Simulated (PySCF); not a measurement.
**C4H10Cl2SSi: geometry relaxation**

System: C4H10Cl2SSi.
Method: PBE0-D3(BJ)/def2-SVP geometry optimisation from a GFN2-xTB Hessian, gas phase (PySCF 2.14.0).

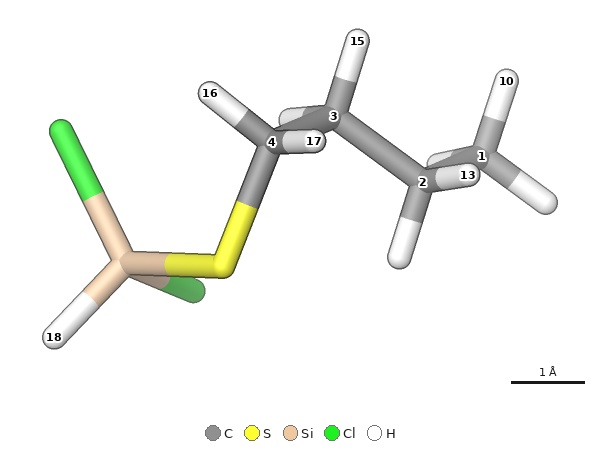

*The input geometry (stick view, seen at a tilt; atoms are numbered from 1 in the order of the input).*

Bond lengths as drawn: Cl–Si 2.02 Å, C–C 1.52 to 1.53 Å, C–H 1.09 Å, C–S 1.84 Å, H–Si 1.45 Å and S–Si 2.15 Å.

Input:
```
{"job": {"kind": "geom", "xc": "PBE0", "basis": "def2-SVP", "d3": "d3bj", "grid": 1, "maxiter": 40}, "charge": 0, "multiplicity": 1}
C     -2.168575    -1.082223     0.554912
C     -1.470525     0.112573    -0.080859
C     -0.266068     0.561548     0.741373
C      0.481176     1.721464     0.105819
S      1.155642     1.337820    -1.558208
Si     2.643804    -0.156865    -1.162584
Cl     1.876449    -2.023857    -1.134194
Cl     3.538513     0.195988     0.613472
H     -1.490213    -1.930282     0.618630
H     -2.508419    -0.838305     1.559453
H     -3.031026    -1.377530    -0.037248
H     -1.139407    -0.153072    -1.086794
H     -2.172725     0.944188    -0.172717
H      0.414153    -0.282513     0.879756
H     -0.598699     0.882311     1.732566
H      1.316211     2.044150     0.726349
H     -0.184608     2.566094    -0.066744
H      3.595556    -0.026966    -2.244638
```

The first line tells a small driver script what to run in PySCF; the rest is the geometry in Å.

Machine: 1 CPU thread, shared host.

Run as:
```bash
OMP_NUM_THREADS=1 python <driver script> task.json out
```

Log:
```
step      E/eV     max force
  0    -48036.59111   1.5112
  1    -48036.70665   0.2171
  2    -48036.70253   0.2185
  3    -48036.71171   0.0574
  4    -48036.71217   0.0754
  5    -48036.71137   0.0993
  6    -48036.71257   0.0273
  7    -48036.71245   0.0244
```

Trajectory as extended XYZ (Å, eV, eV/Å), 8 frames, from step=0 to step=7:
```
18
Properties=species:S:1:pos:R:3:forces:R:3 step=0 energy=-48036.59111
C    -2.1686   -1.0822    0.5549    0.1930   0.5430  -0.3500
C    -1.4705    0.1126   -0.0809    0.1870  -0.4630   0.6980
C    -0.2661    0.5615    0.7414   -0.3110   0.3320  -0.6990
C     0.4812    1.7215    0.1058    0.1480  -0.7040  -0.0850
S     1.1556    1.3378   -1.5582    0.3140  -0.0800  -0.0480
Si    2.6438   -0.1569   -1.1626   -0.9150   1.1450  -0.3680
Cl    1.8764   -2.0239   -1.1342   -0.2840  -0.8540   0.0340
Cl    3.5385    0.1960    0.6135    0.4150   0.1090   0.7530
H    -1.4902   -1.9303    0.6186    0.2500  -0.3920   0.0530
H    -2.5084   -0.8383    1.5595   -0.1800   0.0160   0.4410
H    -3.0310   -1.3775   -0.0372   -0.3900  -0.2090  -0.1790
H    -1.1394   -0.1531   -1.0868    0.0960   0.0050  -0.3310
H    -2.1727    0.9442   -0.1727   -0.2240   0.3110  -0.1160
H     0.4142   -0.2825    0.8798    0.2120  -0.2430   0.1660
H    -0.5987    0.8823    1.7326   -0.0640   0.0360   0.3690
H     1.3162    2.0442    0.7263    0.2210   0.2010   0.2200
H    -0.1846    2.5661   -0.0667   -0.1730   0.3490  -0.0620
H     3.5956   -0.0270   -2.2446    0.5030  -0.1030  -0.4970
18
Properties=species:S:1:pos:R:3:forces:R:3 step=1 energy=-48036.70665
C    -2.1625   -1.0935    0.5456    0.0690   0.1140  -0.0870
C    -1.4444    0.0800   -0.0990    0.0400  -0.0570   0.1730
C    -0.2665    0.5660    0.7341   -0.0680   0.0360  -0.2020
C     0.4913    1.7357    0.1330    0.0470  -0.1290  -0.0220
S     1.1977    1.4474   -1.5428    0.0920  -0.0950   0.0250
Si    2.5978   -0.1075   -1.1888   -0.1610   0.1450   0.0130
Cl    1.7495   -1.9854   -1.0641   -0.0520  -0.0410   0.0020
Cl    3.5995    0.2084    0.5835    0.0190   0.0190   0.0250
H    -1.4851   -1.9511    0.6553    0.0540  -0.0980   0.0220
H    -2.5369   -0.8321    1.5444   -0.0540   0.0020   0.1160
H    -3.0173   -1.4164   -0.0600   -0.1090  -0.0660  -0.0510
H    -1.0831   -0.2093   -1.0972    0.0230   0.0130  -0.0690
H    -2.1488    0.9151   -0.2494   -0.0210   0.0440  -0.0430
H     0.4282   -0.2697    0.9139    0.0300  -0.0410   0.0620
H    -0.6254    0.8855    1.7264    0.0050   0.0110   0.0850
H     1.3142    2.0538    0.7849    0.0560   0.0460   0.0490
H    -0.1729    2.5971   -0.0213   -0.0250   0.0820  -0.0170
H     3.5559   -0.1294   -2.3102    0.0550   0.0170  -0.0800
18
Properties=species:S:1:pos:R:3:forces:R:3 step=2 energy=-48036.70253
C    -2.1476   -1.1050    0.5238   -0.0480  -0.1220   0.0940
C    -1.4047    0.0557   -0.1162   -0.0120   0.1050  -0.0450
C    -0.2699    0.5790    0.7563    0.0020  -0.0670   0.0060
C     0.5041    1.7482    0.1722   -0.0110   0.0460  -0.0120
S     1.1977    1.4941   -1.5156    0.0500  -0.0820   0.0390
Si    2.5514   -0.1018   -1.2053    0.0320  -0.0340  -0.0320
Cl    1.6218   -1.9479   -0.9949    0.1010   0.1480  -0.0120
Cl    3.6585    0.2247    0.5126   -0.1040  -0.0650  -0.1170
H    -1.4601   -1.9522    0.7170   -0.1450   0.1460  -0.0360
H    -2.6027   -0.8151    1.4923    0.0910  -0.0640  -0.1880
H    -2.9577   -1.4712   -0.1323    0.1110   0.0290   0.1150
H    -0.9909   -0.2594   -1.0929   -0.0480   0.0490   0.1320
H    -2.1102    0.8844   -0.3351    0.1250  -0.1250   0.0290
H     0.4310   -0.2451    0.9925   -0.0960   0.0800  -0.0270
H    -0.6729    0.9146    1.7317    0.0330  -0.0250  -0.0670
H     1.3333    2.0457    0.8308   -0.0010   0.0010  -0.0150
H    -0.1466    2.6273    0.0364    0.0230  -0.0280   0.0020
H     3.4565   -0.1814   -2.3850   -0.1020   0.0090   0.1350
18
Properties=species:S:1:pos:R:3:forces:R:3 step=3 energy=-48036.71171
C    -2.1479   -1.1040    0.5416   -0.0070   0.0050  -0.0020
C    -1.4327    0.0736   -0.0972   -0.0030   0.0190  -0.0210
C    -0.2688    0.5816    0.7391    0.0190  -0.0430   0.0330
C     0.5019    1.7411    0.1337   -0.0250   0.0280   0.0090
S     1.1971    1.4530   -1.5449   -0.0080   0.0430  -0.0090
Si    2.5720   -0.1076   -1.1945   -0.0040  -0.0110   0.0020
Cl    1.6945   -1.9742   -1.0852   -0.0240  -0.0390  -0.0010
Cl    3.5653    0.1846    0.5868    0.0290   0.0180   0.0350
H    -1.4657   -1.9593    0.6627    0.0260  -0.0220   0.0060
H    -2.5385   -0.8479    1.5388   -0.0130   0.0060   0.0310
H    -2.9970   -1.4420   -0.0705   -0.0060   0.0020  -0.0120
H    -1.0560   -0.2161   -1.0920    0.0030   0.0000  -0.0010
H    -2.1428    0.9020   -0.2703   -0.0010  -0.0030  -0.0010
H     0.4242   -0.2512    0.9552   -0.0150   0.0310  -0.0080
H    -0.6377    0.9203    1.7248    0.0040  -0.0060  -0.0090
H     1.3301    2.0537    0.7862   -0.0020  -0.0040  -0.0050
H    -0.1509    2.6153   -0.0191    0.0080  -0.0130   0.0060
H     3.5442   -0.1283   -2.3069    0.0190  -0.0100  -0.0510
18
Properties=species:S:1:pos:R:3:forces:R:3 step=4 energy=-48036.71217
C    -2.1309   -1.1141    0.5247   -0.0100   0.0130   0.0020
C    -1.4232    0.0751   -0.1021    0.0090  -0.0090  -0.0150
C    -0.2699    0.5904    0.7446    0.0050  -0.0010   0.0300
C     0.5005    1.7545    0.1463    0.0090   0.0150   0.0050
S     1.2076    1.4754   -1.5303    0.0020  -0.0250   0.0000
Si    2.5526   -0.1163   -1.1888    0.0200  -0.0320  -0.0470
Cl    1.6366   -1.9669   -1.0248    0.0230   0.0540  -0.0050
Cl    3.5954    0.1911    0.5647   -0.0100  -0.0170  -0.0240
H    -1.4405   -1.9629    0.6442    0.0280  -0.0240   0.0070
H    -2.5306   -0.8693    1.5215   -0.0070   0.0080   0.0220
H    -2.9728   -1.4572   -0.0949    0.0040   0.0090  -0.0100
H    -1.0359   -0.2058   -1.0952    0.0030  -0.0040  -0.0060
H    -2.1401    0.8959   -0.2775   -0.0150   0.0210   0.0010
H     0.4257   -0.2368    0.9678    0.0010   0.0040  -0.0050
H    -0.6488    0.9274    1.7270    0.0000  -0.0020  -0.0090
H     1.3250    2.0676    0.8038   -0.0110  -0.0090  -0.0080
H    -0.1529    2.6273   -0.0080   -0.0020  -0.0020   0.0040
H     3.4937   -0.1808   -2.3346   -0.0490   0.0060   0.0570
18
Properties=species:S:1:pos:R:3:forces:R:3 step=5 energy=-48036.71137
C    -2.1241   -1.1122    0.5329   -0.0160  -0.0600   0.0250
C    -1.4069    0.0639   -0.1087   -0.0030   0.0380  -0.0060
C    -0.2675    0.5953    0.7495   -0.0150   0.0000  -0.0260
C     0.4977    1.7646    0.1544    0.0220  -0.0120  -0.0120
S     1.2078    1.4941   -1.5235    0.0290  -0.0590   0.0280
Si    2.5372   -0.1182   -1.1990   -0.0080   0.0430   0.0250
Cl    1.6076   -1.9619   -1.0745   -0.0010   0.0120   0.0030
Cl    3.5741    0.1448    0.5672   -0.0280   0.0040  -0.0420
H    -1.4277   -1.9539    0.6973   -0.0680   0.0710  -0.0140
H    -2.5562   -0.8411    1.5127    0.0330  -0.0230  -0.0760
H    -2.9450   -1.4783   -0.1054    0.0530   0.0160   0.0540
H    -1.0031   -0.2385   -1.0905   -0.0160   0.0170   0.0460
H    -2.1228    0.8827   -0.3130    0.0440  -0.0470   0.0160
H     0.4352   -0.2236    0.9824   -0.0120   0.0020   0.0000
H    -0.6611    0.9329    1.7261    0.0060  -0.0100  -0.0150
H     1.3206    2.0788    0.8128   -0.0030  -0.0030   0.0000
H    -0.1596    2.6344    0.0022   -0.0080   0.0080  -0.0010
H     3.4851   -0.1693   -2.3347   -0.0080   0.0030  -0.0050
18
Properties=species:S:1:pos:R:3:forces:R:3 step=6 energy=-48036.71257
C    -2.1363   -1.1090    0.5309    0.0040  -0.0060   0.0060
C    -1.4200    0.0714   -0.1031   -0.0050  -0.0020   0.0090
C    -0.2697    0.5877    0.7472    0.0010   0.0050  -0.0070
C     0.5004    1.7516    0.1483   -0.0060  -0.0040   0.0010
S     1.2013    1.4699   -1.5302   -0.0110   0.0240  -0.0070
Si    2.5546   -0.1136   -1.1957    0.0070  -0.0060   0.0150
Cl    1.6509   -1.9674   -1.0475   -0.0100  -0.0080  -0.0020
Cl    3.5908    0.1828    0.5629    0.0000  -0.0010  -0.0100
H    -1.4455   -1.9560    0.6730   -0.0120   0.0110   0.0000
H    -2.5521   -0.8499    1.5185    0.0060  -0.0030  -0.0120
H    -2.9675   -1.4599   -0.0991    0.0040  -0.0030   0.0090
H    -1.0281   -0.2200   -1.0916   -0.0010   0.0000   0.0030
H    -2.1327    0.8947   -0.2891    0.0030  -0.0030   0.0010
H     0.4266   -0.2384    0.9713    0.0030  -0.0050   0.0010
H    -0.6524    0.9247    1.7276    0.0020   0.0020   0.0040
H     1.3268    2.0623    0.8034    0.0060   0.0020   0.0020
H    -0.1531    2.6248   -0.0034    0.0040  -0.0020   0.0010
H     3.4973   -0.1612   -2.3350    0.0050  -0.0030  -0.0120
18
Properties=species:S:1:pos:R:3:forces:R:3 step=7 energy=-48036.71245
C    -2.1251   -1.1147    0.5258   -0.0010   0.0110  -0.0030
C    -1.4153    0.0714   -0.1046    0.0040   0.0030  -0.0010
C    -0.2695    0.5943    0.7482    0.0020  -0.0140   0.0100
C     0.5002    1.7589    0.1500   -0.0010   0.0090   0.0010
S     1.2047    1.4803   -1.5276    0.0080  -0.0140   0.0010
Si    2.5431   -0.1183   -1.1926   -0.0020  -0.0080  -0.0190
Cl    1.6187   -1.9637   -1.0397    0.0120   0.0210  -0.0030
Cl    3.5855    0.1728    0.5628   -0.0020  -0.0050  -0.0060
H    -1.4316   -1.9591    0.6617    0.0130  -0.0130   0.0060
H    -2.5384   -0.8617    1.5151   -0.0050   0.0030   0.0160
H    -2.9569   -1.4667   -0.1020   -0.0030   0.0000  -0.0040
H    -1.0199   -0.2164   -1.0926   -0.0010   0.0020   0.0020
H    -2.1328    0.8902   -0.2910   -0.0010   0.0020   0.0010
H     0.4284   -0.2297    0.9781   -0.0080   0.0100  -0.0040
H    -0.6565    0.9332    1.7267    0.0040  -0.0030  -0.0060
H     1.3252    2.0708    0.8068   -0.0010  -0.0020  -0.0030
H    -0.1539    2.6315   -0.0026    0.0020  -0.0020   0.0020
H     3.4851   -0.1787   -2.3341   -0.0190  -0.0010   0.0120
```

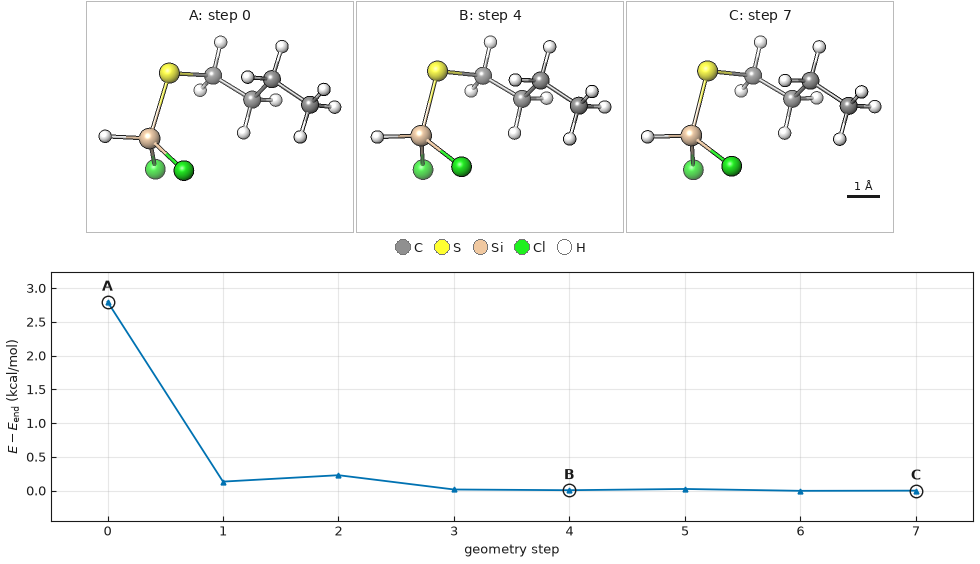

*Frames of the relaxation (ball-and-stick view, seen at a tilt) above the curves, on which the letters mark them (steps are counted from 0).*

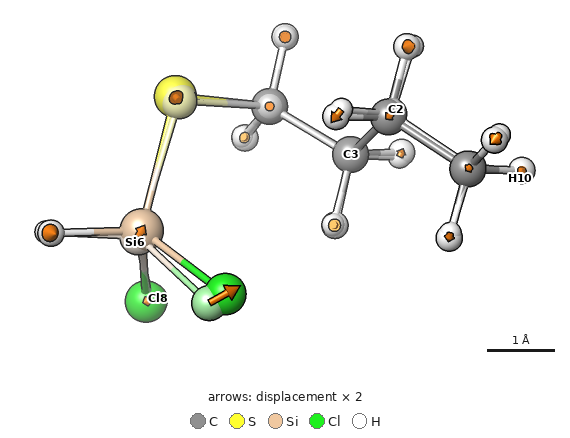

*Start (faint) and end (solid) with the displacements as orange arrows, magnified 2 times (ball-and-stick view, seen at a tilt). The two geometries are laid on each other by the best rigid fit.*

Cl7 moves most after the best rigid fit: 0.28 Å. Largest moves by element: Cl 0.28 Å, H 0.21 Å, S 0.15 Å, Si 0.11 Å, C 0.07 Å. Among the contacts that change: Si6–Cl7 2.019 → 2.070 Å, Si6–Cl8 2.020 → 2.062 Å, S5–Si6 2.146 → 2.112 Å, Si6–H18 1.447 → 1.481 Å. Among the angles that change: S5–Si6–H18 104.8° → 108.2°, Cl7–Si6–H18 110.1° → 107.7°, C2–C3–C4 112.8° → 115.1°. Over 7 geometry steps the energy falls by 2.80 kcal/mol. The largest force component goes from 1.1 to 0.021 eV/Å. (Atoms are counted from 1 in the order of the input.)

Results in brief:

| quantity | value |
| --- | --- |
| outcome | converged |
| total energy | −1765.316637 hartree |
| wall time | 2.5 min |
| peak memory | 0.76 GiB |

Hardware: one thread of Arm Neoverse V1. The machine was shared with other jobs.
